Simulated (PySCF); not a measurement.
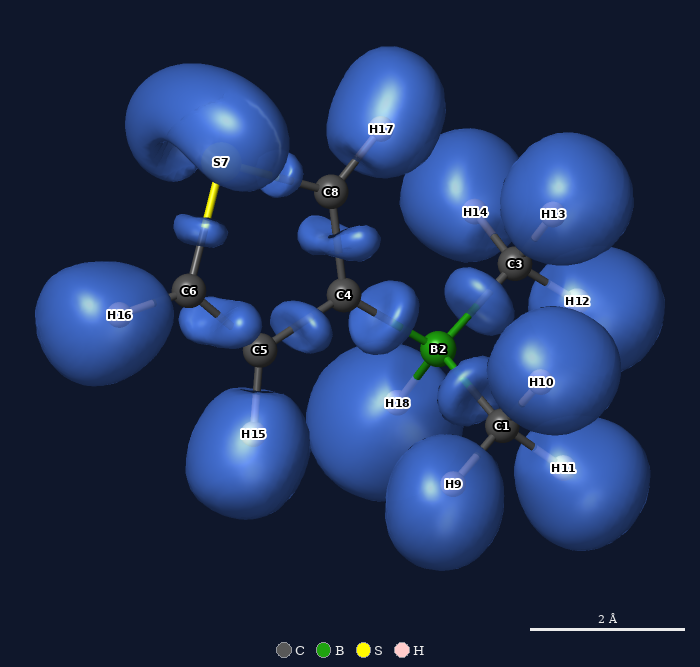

Figure 1: C₆H₁₀BS (SMILES C[BH-](C)c1ccsc1) (charge −1). Isosurface of the electron localisation function at 0.85 (blue), seen at an oblique angle. Core shells and regions of very low density are left out.

Geometry: PBE0-D3(BJ)/ma-def2-SVP.

Method: DFT single point, gas phase, functional wB97X in PySCF.

Input file:

```
{"job": {"kind": "sp", "xc": "wB97X", "basis": "ma-def2-SVP", "d3": "d3bj", "grid": 2}, "charge": -1, "multiplicity": 1}
C     -1.647648    -1.200686    -0.111427
B     -0.907451     0.117465     0.543092
C     -1.636799     1.500910     0.050305
C      0.678461     0.096146     0.162338
C      1.597192    -0.937865     0.565794
C      2.887446    -0.776818     0.135121
S      3.048320     0.666708    -0.797535
C      1.357355     1.025633    -0.588558
H     -1.179071    -2.157710     0.188924
H     -1.629137    -1.170971    -1.219498
H     -2.710962    -1.256963     0.192753
H     -2.705504     1.515661     0.337621
H     -1.606991     1.619511    -1.052732
H     -1.177302     2.409722     0.484964
H      1.285424    -1.787232     1.180397
H      3.751753    -1.416841     0.316403
H      0.956080     1.932173    -1.043329
H     -0.971452     0.031995     1.796056
```

Command:

```sh
OMP_NUM_THREADS=1 python redox_run.py task.json out
```

> What do the ELF domains correspond to?

At this value the surface marks out three regions between bonded B–C atoms (shared pairs), three regions between bonded C–C atoms (shared pairs), two regions between bonded C–S atoms (shared pairs), ten regions around hydrogen nuclei and one lobe on S, pointing away from the bonds (lone pairs, which may merge into one lobe).

Values along some short contacts:
C–C (1.37 Å): the ELF peaks at about 0.95 between the atoms, as expected for localised, covalent bonding. C–B (1.63 Å): the ELF peaks at about 1 between the atoms; a covalent bond.

The PySCF run behind this (18 atoms in its input) took 18 s of wall time on one thread of Arm Neoverse V2, with a peak memory of 0.97 GiB. The host was shared, so the time is rough.
